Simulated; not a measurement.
**Li2H5: what a guessed cell relaxes into**

The task: take a trial cell of Li2H5 to zero force and stress.

Method: DFT PBE, scalar-relativistic, plane waves, PAW.

### 1 Starting point

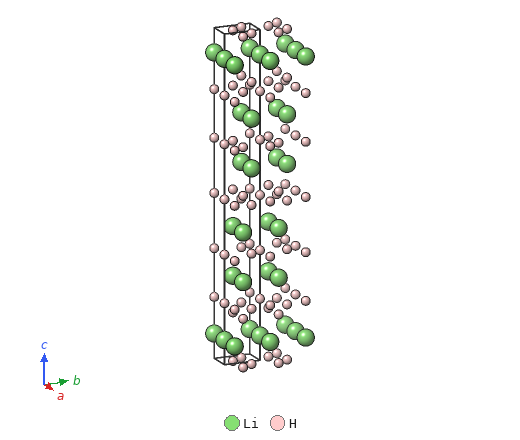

The starting structure, seen slightly off an axis (lithium green, hydrogen pink). 2×2×1 cells are drawn. The cell drawn here is the conventional one.

As a file:

```
Li H
1.0
     1.45636    0.84083    6.74895
    -1.45636    0.84083    6.74895
     0.00000   -1.68166    6.74895
Li H
2 5
Direct
  0.07500 0.07500 0.07500
  0.92500 0.92500 0.92500
  0.18600 0.18600 0.18600
  0.81400 0.81400 0.81400
  0.33300 0.33300 0.33300
  0.66700 0.66700 0.66700
  0.50000 0.50000 0.50000
```

The cell is invented: species swapped into a database cell of B5W2 (R-3m, No. 166), with H on the B sites and Li on the W sites. The dimensions are guesses.

### 2 A first look at the guess

Contents of input.yaml:

```yaml
crystal:
  lattice:
    - [1.45636053, 0.84083014, 6.7489484]
    - [-1.45636053, 0.84083014, 6.7489484]
    - [0.0, -1.68166028, 6.7489484]
  atoms:
    - { symbol: Li, position: [0.075, 0.075, 0.075] }
    - { symbol: Li, position: [0.925, 0.925, 0.925] }
    - { symbol: H, position: [0.186, 0.186, 0.186] }
    - { symbol: H, position: [0.814, 0.814, 0.814] }
    - { symbol: H, position: [0.333, 0.333, 0.333] }
    - { symbol: H, position: [0.667, 0.667, 0.667] }
    - { symbol: H, position: [0.5, 0.5, 0.5] }
basis:
  ecutwfc: 420
kpoints:
  mp_grid: { grid: [6, 6, 6] }
hamiltonian:
  xc: pbe
scf:
  occupations: { method: gaussian, width: 0.1 }
  lower_state_search: "off"
output:
  forces: true
  stress: true
  eigenvalues: true
```

The run is started by

```
> dft run input.yaml --threads 1 --pin off --max-ram 2048MiB --backend cpu --events-out ev --progress --plain --runs-dir out
```

The log of the run (excerpt; [...] marks lines left out):

```text
[...]
SCF converged after 7 iterations
Free energy (F): -485.483057 eV
[...]
E sigma→0 (E₀):  -485.482406 eV
Entropy (-TS):   -0.001301 eV (-0.186 meV/atom)
Fermi energy:    1.316811 eV
[...]
--- Forces (eV/Å), atoms counted from 1 ---
  atom   1  Li     0.00000000    -0.00000000    -0.11498353
  atom   2  Li     0.00000000     0.00000000     0.11498353
  atom   3  H      0.00000000    -0.00000000     0.91735094
  atom   4  H      0.00000000     0.00000000    -0.91735094
  atom   5  H      0.00000000     0.00000000    -0.03122516
  atom   6  H      0.00000000    -0.00000000     0.03122516
  atom   7  H     -0.00000000     0.00000000     0.00000000
[...]
--- Stress (GPa, compression-positive) ---
       -5.724770       0.000000       0.000000
        0.000000      -5.724770       0.000000
       -0.000000       0.000000     -11.628281
  P = ⅓ Tr σ = -7.6926 GPa (-76.926 kbar)
--- Band table (eV; the first three rows and the last of 32) ---
  k-point 0: bands = ["-44.6101", "-44.6059", "-8.0960", "-6.3990", "-0.1471", "5.8228", "7.0728", "8.6519", "8.7642", "10.6622", "15.7947"]
[...]
```

Wall time 1.3 s (1 thread of Arm Neoverse V1, shared host); peak memory 0.28 GiB.

Read-out: pressure -7.7 GPa, largest force 0.92 eV/Å, gap on this mesh none (metal). A cheap, loose relaxation comes first.

(Part 1 of 3 ends here.)
